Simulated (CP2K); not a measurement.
# C2H6BNOS (SMILES B/C(N)=C(\O)S) at PM3

Aim: the energy change on altering one bond length of C2H6BNOS at PM3, from 2 runs. 

The results are computed with CP2K 2026.2.

2 further runs of the same task are left out: 2 set aside as unsound or not needed.

## (1) The molecule

The species is C2H6BNOS (12 atoms), meant as a singlet with charge 0. As SMILES, `B/C(N)=C(\O)S`. The shape comes from a force field and isn't a relaxed structure. This is one conformer, not always the lowest.

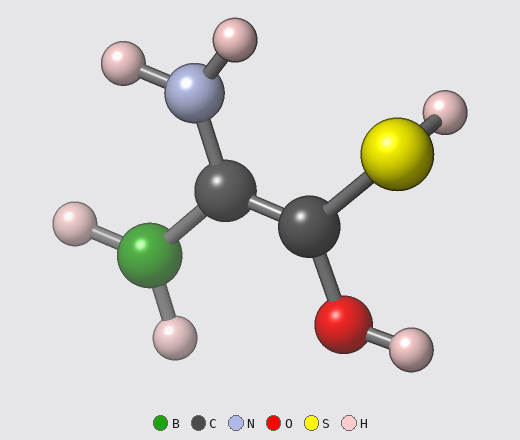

The structure, seen from a chosen angle (boron green, carbon dark grey, nitrogen light blue, oxygen red, sulfur yellow, hydrogen pink).

## (2) The energy at PM3

calc.inp

```
&GLOBAL
 PROJECT_NAME calc
 RUN_TYPE ENERGY
 PRINT_LEVEL MEDIUM
&END GLOBAL

&FORCE_EVAL
 METHOD QS
 &DFT
  &QS
   METHOD PM3
   EPS_DEFAULT 1.0E-10
   &SE
    &COULOMB
     CUTOFF [angstrom] 50
     RC_RANGE [angstrom] 0
    &END COULOMB
    &EXCHANGE
     CUTOFF [angstrom] 50
     RC_RANGE [angstrom] 0
    &END EXCHANGE
   &END SE
  &END QS
  &POISSON
   PERIODIC NONE
   POISSON_SOLVER ANALYTIC
  &END POISSON
  &SCF
   SCF_GUESS ATOMIC
   EPS_SCF 1.0E-07
   MAX_SCF 50
   &OT
    MINIMIZER DIIS
    PRECONDITIONER FULL_ALL
   &END OT
   &OUTER_SCF
    EPS_SCF 1.0E-07
    MAX_SCF 10
   &END OUTER_SCF
  &END SCF
  &PRINT
   &MOMENTS
    PERIODIC F
    REFERENCE COM
    MAX_MOMENT 1
   &END MOMENTS
   &MO_CUBES
    NLUMO 3
    NHOMO -1
    WRITE_CUBE F
   &END MO_CUBES
   &HIRSHFELD OFF
   &END HIRSHFELD
  &END PRINT
 &END DFT
 &SUBSYS
  &CELL
   ABC 19.8 20.4 19.9
   PERIODIC NONE
  &END CELL
  &COORD
   B     10.850800     8.695300     9.216350
   C     10.403200    10.028400    10.016650
   N     11.041400    10.264300    11.253150
   C      9.546600    10.892200     9.543050
   O      8.842000    10.622500     8.311850
   S      8.996600    12.379900    10.445050
   H     10.320500     8.488400     8.172350
   H     11.661000     8.020100     9.621750
   H     10.876300    11.106900    11.911750
   H     11.798000     9.592800    11.636850
   H      8.126300    11.261800     7.988250
   H      8.002000    11.688100    11.159250
  &END COORD
 &END SUBSYS
&END FORCE_EVAL
```

Started as:

```
$ OMP_NUM_THREADS=1 cp2k.psmp calc.inp > calc.out
```

Output, shortened:

```text
CP2K| version string:                                       CP2K version 2026.2
[...]
 GLOBAL| Method name                                                        CP2K
[...]
 GLOBAL| Run type                                                         ENERGY
[...]
                             - Atoms:                                         12
[...]
                             - Spherical basis functions:                     30
[...]
 Number of electrons:                                                         34
[...]
     1 OT DIIS     0.15E+00    0.0     0.32569393       -31.0423934986 -3.10E+01
[...]
    12 OT DIIS     0.15E+00    0.0     0.00000006       -37.7508147421 -5.96E-12
  *** SCF run converged in    12 steps ***
  Core-core repulsion energy [eV]:                           2679.81256440741072
  Core Hamiltonian energy [eV]:                             -1595.90909990810292
  Two-electron integral energy [eV]:                        -4222.31075068778409
  Electronic energy [eV]:                                   -3707.06447525199474
  Total energy [eV]:                                        -1027.25191084458424
  Atomic reference energy [eV]:                              1028.04318579611140
  Heat of formation [kcal/mol]:                                18.24723531360131
[...]
 SE_DIPOLE| Moment [Debye]         -0.01054441       1.35003366      -1.46605421
 SE_DIPOLE| Derivative [a.u.]       0.00000000       0.00000000       0.00000000
 *** WARNING in qs_scf_post_se.F:140 :: Printing of MO cube files not ***
 *** implemented for Semi-Empirical method.                           ***
 ENERGY| Total FORCE_EVAL ( QS ) energy [hartree]            -37.750814742083712
[...]
```

Wall time 1.1 s (1 thread of Arm Neoverse N1, shared host); peak memory 0.14 GiB.

## (3) The distorted shape, same level

run.inp

```
&GLOBAL
    PROJECT_NAME run
    RUN_TYPE ENERGY
    PRINT_LEVEL MEDIUM
&END
&FORCE_EVAL
    METHOD QS
    &DFT
        CHARGE 0
        MULTIPLICITY 1
        # Quickstep
        &QS
            METHOD PM3
            EPS_DEFAULT 1.0E-10
            &SE
                &COULOMB
                    CUTOFF [angstrom] 50
                    RC_RANGE [angstrom] 0
                &END
                &EXCHANGE
                    CUTOFF [angstrom] 50
                    RC_RANGE [angstrom] 0
                &END
            &END
        &END
        # no periodic images
        &POISSON
            PERIODIC NONE
            POISSON_SOLVER ANALYTIC
        &END
        &SCF
            SCF_GUESS ATOMIC
            EPS_SCF 1.0E-07
            MAX_SCF 50
            &OT ON
                MINIMIZER DIIS
                PRECONDITIONER FULL_ALL
            &END
            &OUTER_SCF
                EPS_SCF 1.0E-07
                MAX_SCF 10
            &END
        &END
        # extra output
        &PRINT
            &MOMENTS
                PERIODIC F
                REFERENCE COM
                MAX_MOMENT 1
            &END
            &MO_CUBES
                NLUMO 3
                NHOMO -1
                WRITE_CUBE F
            &END
            &HIRSHFELD OFF
            &END
        &END
    &END
    &SUBSYS
        # box in angstrom
        &CELL
            ABC [angstrom] 20 20.5 20
            PERIODIC NONE
        &END
        &COORD
            B     11.036445     8.658935     9.313702
            C     10.588845     9.992035    10.114002
            N     11.227045    10.227935    11.350502
            C      9.560955    11.028565     9.545698
            O      8.856355    10.758865     8.314498
            S      9.010955    12.516265    10.447698
            H     10.506145     8.452035     8.269702
            H     11.846645     7.983735     9.719102
            H     11.061945    11.070535    12.009102
            H     11.983645     9.556435    11.734202
            H      8.140655    11.398165     7.990898
            H      8.016355    11.824465    11.161898
        &END
    &END
&END
```

Started as:

```
$ OMP_NUM_THREADS=1 cp2k.psmp -i run.inp > run.out 2>&1
```

Output, shortened:

```text
CP2K| version string:                                       CP2K version 2026.2
[...]
 GLOBAL| Method name                                                        CP2K
[...]
 GLOBAL| Run type                                                         ENERGY
[...]
                             - Atoms:                                         12
[...]
                             - Spherical basis functions:                     30
[...]
 Number of electrons:                                                         34
[...]
     1 OT DIIS     0.15E+00    0.0     0.32827203       -31.1387050679 -3.11E+01
[...]
    12 OT DIIS     0.15E+00    0.0     0.00000006       -37.7105498193 -8.37E-12
  *** SCF run converged in    12 steps ***
  Core-core repulsion energy [eV]:                           2594.90358526580076
  Core Hamiltonian energy [eV]:                             -1590.56536086957590
  Two-electron integral energy [eV]:                        -4060.98894194115701
  Electronic energy [eV]:                                   -3621.05983184015486
  Total energy [eV]:                                        -1026.15624657435387
  Atomic reference energy [eV]:                              1028.04318579611140
  Heat of formation [kcal/mol]:                                43.51385562682120
[...]
 SE_DIPOLE| Moment [Debye]         -0.52947671       1.63980852      -1.93216540
 SE_DIPOLE| Derivative [a.u.]       0.00000000       0.00000000       0.00000000
 *** WARNING in qs_scf_post_se.F:140 :: Printing of MO cube files not ***
 *** implemented for Semi-Empirical method.                           ***
 ENERGY| Total FORCE_EVAL ( QS ) energy [hartree]            -37.710549819284999
[...]
```

It took 1.1 s on 1 thread of Arm Neoverse N1, shared host; peak memory 0.14 GiB.

## (4) Outcome

At PM3:

```
                                                         quantity          value
                                        first shape: total energy   -37.75081 Eh
                                       first shape: dipole moment         1.99 D
                                   first shape: heat of formation  18.2 kcal/mol
                                    distorted shape: total energy   -37.71055 Eh
                                   distorted shape: dipole moment         2.59 D
                               distorted shape: heat of formation  43.5 kcal/mol
energy change with the C2–C4 bond stretched from 1.305 to 1.566 Å       1.096 eV
```

With the C2–C4 bond stretched from 1.305 to 1.566 Å the energy rises by 1.10 eV (25 kcal/mol). The first shape isn't relaxed at this level, so the change isn't measured from a minimum.
